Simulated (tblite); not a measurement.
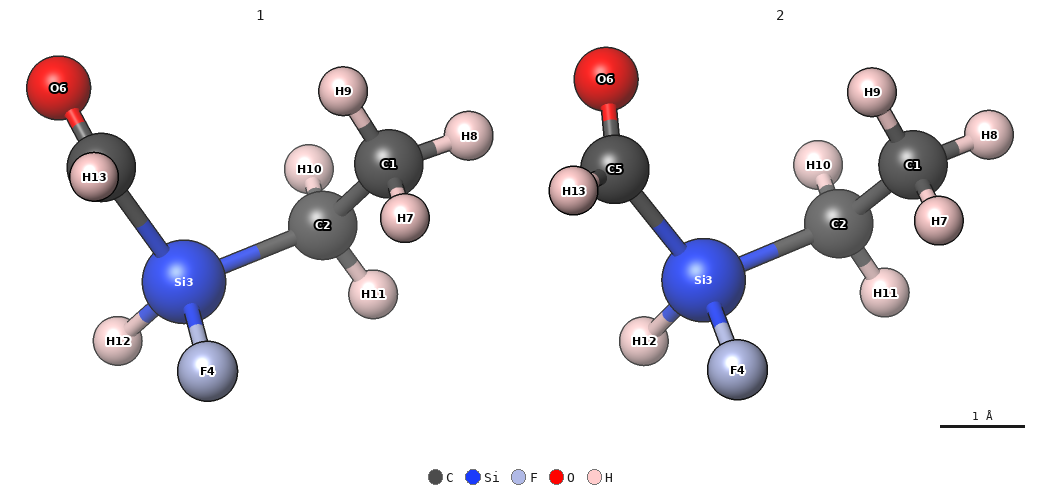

Two geometries of C3H7FOSi, drawn at one scale. One is the start of a relaxation, the other its converged end. Style: ball-and-stick. Shown at a tilt.

The calculation used tblite, GFN2-xTB geometry optimisation, gas phase. 

Q: Which one is relaxed?

A: Structure 1 is the relaxed one. After 84 geometry steps the energy has fallen by 2.96 kcal/mol. H13 moves most after the best rigid fit: 0.54 Å. Largest moves by element: H 0.54 Å, O 0.35 Å, F 0.15 Å, Si 0.13 Å, C 0.08 Å. Near-neighbour distances that change, for instance: Si3–C5 1.868 → 1.920 Å, Si3–H12 1.484 → 1.452 Å, C1–C2 1.508 → 1.531 Å, C2–H10 1.110 → 1.091 Å. Bond angles that change, for instance: C2–Si3–H12 109.1° → 115.5°, F4–Si3–C5 108.9° → 102.7°, Si3–C5–O6 119.6° → 125.2°. Groups turn about Si3–C5 by about 25°. Cost: 0.22 s on 1 thread of AMD EPYC 9R45, on a shared host.
